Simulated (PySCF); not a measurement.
**Atomic calculation for At²⁺**

- system: At²⁺, configuration 1s2 2s2 2p6 3s2 3p6 3d10 4s2 4p6 4d10 4f14 5s2 5p6 5d10 6s2 6p3, multiplicity 4.
- method: unrestricted PBE, aug-cc-pV5Z-PP with ECP60, scalar-relativistic core potential (PySCF)

Input file:
```python
from pyscf import gto, scf, dft, mp, cc
import basis_set_exchange as bse
txt = bse.get_basis("aug-cc-pV5Z-PP", elements=["At"], fmt="nwchem", header=False)
cut = txt.index("\nECP")
mol = gto.M(atom="At 0 0 0", charge=2, spin=3, symmetry="D2h",
            basis=gto.basis.parse(txt[:cut]),
            ecp={"At": gto.basis.parse_ecp(txt[cut:])})
mf = dft.UKS(mol, xc="PBE")
mf.irrep_nelec = {'Ag': (4, 4), 'B1g': (1, 1), 'B2g': (1, 1), 'B3g': (1, 1), 'B1u': (2, 1), 'B2u': (2, 1), 'B3u': (2, 1)}
mf.kernel()
```

The script is an equivalent of what the driver set up; the driver started from orbitals of its own, so the log can be shorter than this script's would be, and it computed the properties (radii, ⟨L²⟩, response) afterwards. It held the occupations shell by shell, which the script's counts by irreducible representation don't always enforce.

Hardware: 2 threads of Arm Neoverse V2, 23 GiB of memory available, shared host.

The run was one of a batch that the task file lists, launched with:
```bash
OMP_NUM_THREADS=2 python <driver script> TASK.json OUT
```

Output (extracts):
```
damping factor = 0
level_shift factor = 0
DIIS = <class 'pyscf.scf.diis.CDIIS'>
diis_start_cycle = 1
diis_space = 10
diis_damp = 0
SCF conv_tol = 1e-09
SCF conv_tol_grad = None
number electrons alpha = 13  beta = 10
XC functionals = PBE
    J. P. Perdew, K. Burke, and M. Ernzerhof.,  Phys. Rev. Lett. 77, 3865 (1996)
    J. P. Perdew, K. Burke, and M. Ernzerhof.,  Phys. Rev. Lett. 78, 1396 (1997)
    J. P. Perdew, K. Burke, and M. Ernzerhof.,  Phys. Rev. Lett. 77, 3865 (1996)
    J. P. Perdew, K. Burke, and M. Ernzerhof.,  Phys. Rev. Lett. 78, 1396 (1997)
cycle= 1 E= -261.473703247883  delta_E= -0.00796  |g|= 0.00637  |ddm|= 0.637
cycle= 2 E= -261.473724122487  delta_E= -2.09e-05  |g|= 0.0041  |ddm|= 0.0387
cycle= 3 E= -261.473728387489  delta_E= -4.27e-06  |g|= 0.00071  |ddm|= 0.0129
cycle= 4 E= -261.473728458055  delta_E= -7.06e-08  |g|= 1.62e-05  |ddm|= 0.0016
cycle= 5 E= -261.473728458156  delta_E= -1.01e-10  |g|= 3.74e-07  |ddm|= 6.72e-05
converged SCF energy = -261.473728458156  <S^2> = 3.7510404  2S+1 = 4.0005201
```

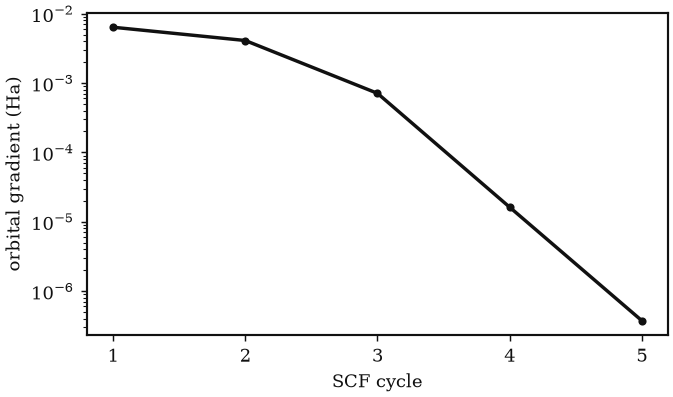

Fig. 1: Convergence: orbital gradient against the SCF cycle. The residual falls at every step. It goes from 0.0064 to 3.7×10⁻⁷ in 5 steps.

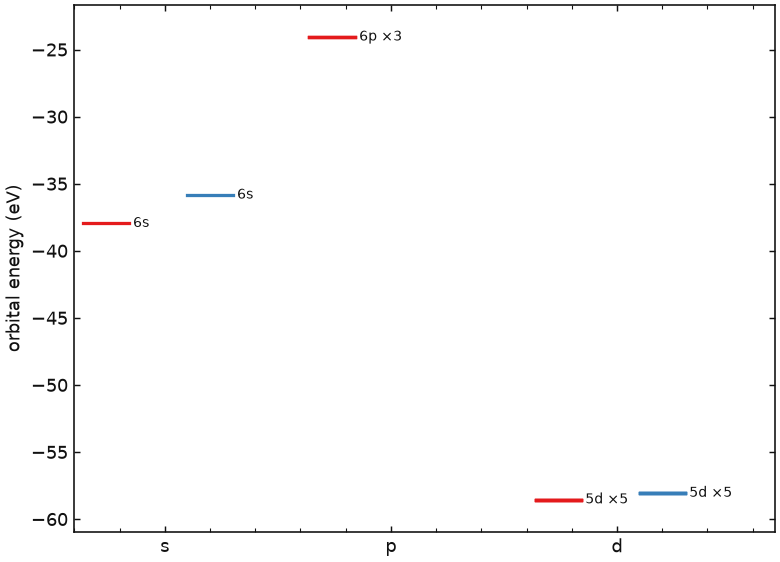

Fig. 2: Orbital energies of the mean field, from the top down to −58.5 eV, by angular momentum, α spin at the left of each column and β at the right; ×n counts the orbitals under one label. The highest filled orbital is 6p α at −24.1 eV, the lowest empty one p β at −21.7 eV.

Key numbers:

```tsv
quantity	value
outcome	converged
total energy (valence electrons, under a core potential)	−261.473728 hartree
⟨S²⟩	3.751
SCF iterations	5
wall time	1.9 s (CPU time 3.6 s)
```
